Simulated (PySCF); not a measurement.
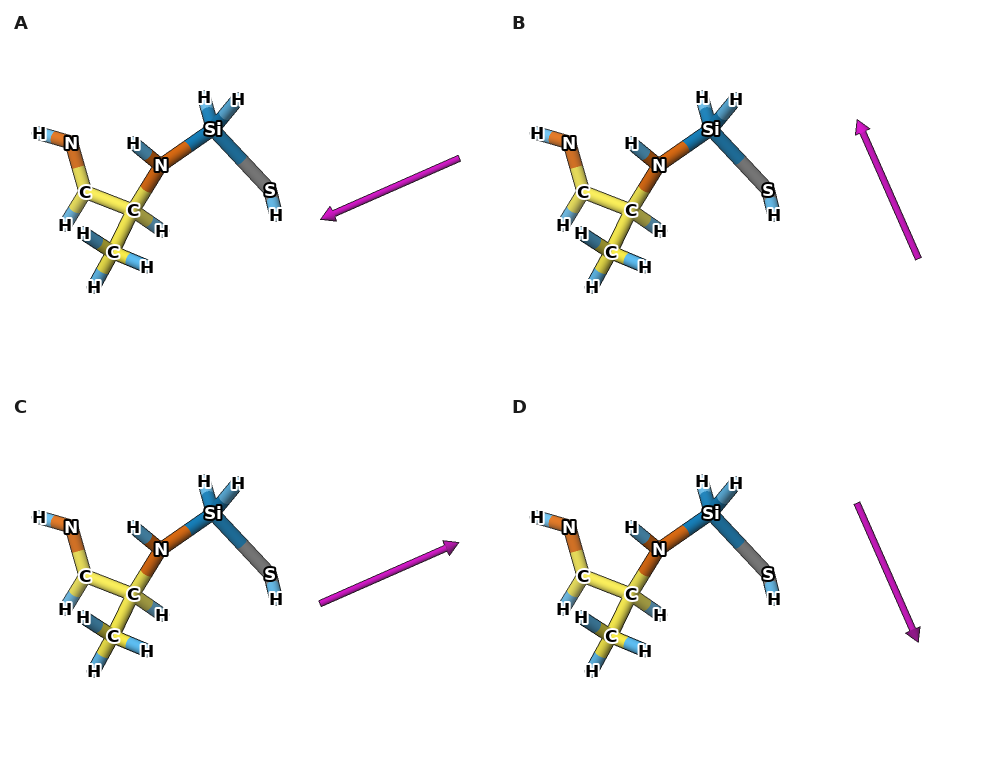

The same molecule four times, each with an arrow. Computed geometry: GFN2-xTB optimisation. No frequency run is at hand to confirm it as a minimum. Level of theory: CAM-B3LYP/def2-SVPD, gas phase (PySCF 2.14.0).

### Which arrow points along the dipole moment, from the negative to the positive end?

A. The dipole moment is 2.87 D.

The geometry is semi-empirical. Around Si such bond lengths and angles can be off by a tenth of an ångström or more and by several degrees, and values that hang on the shape move with them.

Cost: the TDDFT CAM-B3LYP/def2-SVPD run behind this (17 atoms in its input) took 2 min of wall time on one thread of Arm Neoverse N1, with a peak memory of 1 GiB. The host was shared with other jobs, which can slow a run.
